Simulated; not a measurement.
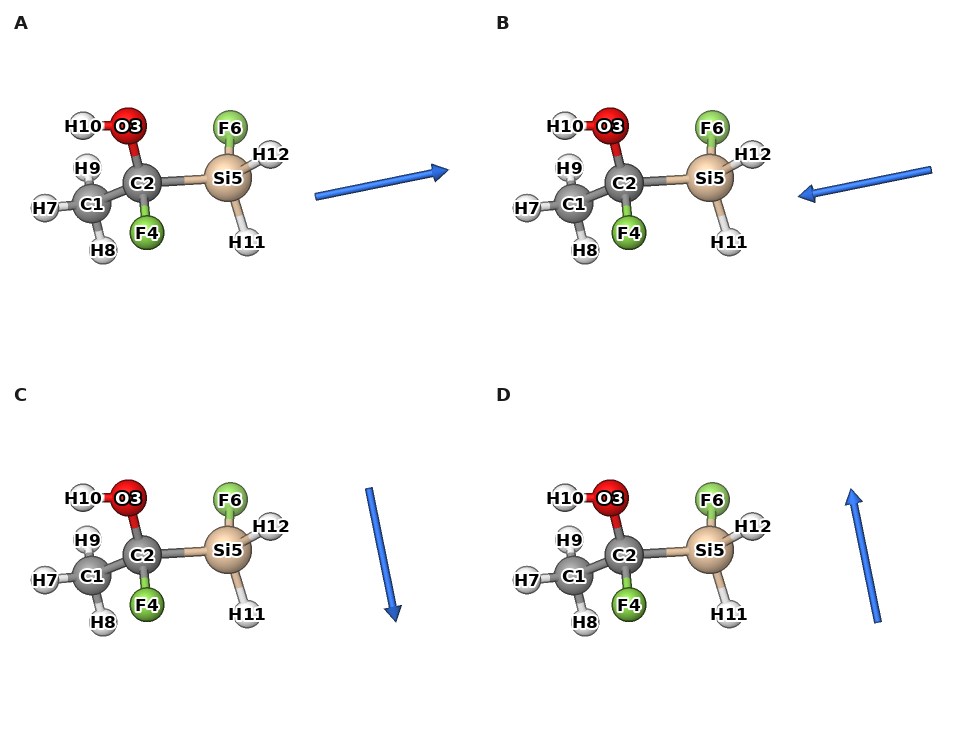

The same molecule four times, each with an arrow. The computed structure is the end point of a PBE-D4/def2-SVP optimisation. No frequency run is at hand to confirm it as a minimum. Properties computed with RKS PBE-D4/def2-SVP.

Question: Which arrow points along the dipole moment, from the negative to the positive end?

Answer: B. The dipole moment is 1.95 D; it points from the side of H12 to the side of H7 (the outermost atoms at the two ends).

Timing: the run behind this (12 atoms in its input) took 18 s of wall time on 4 threads of Arm Neoverse V2. The host was shared with other jobs. The program was a development build.
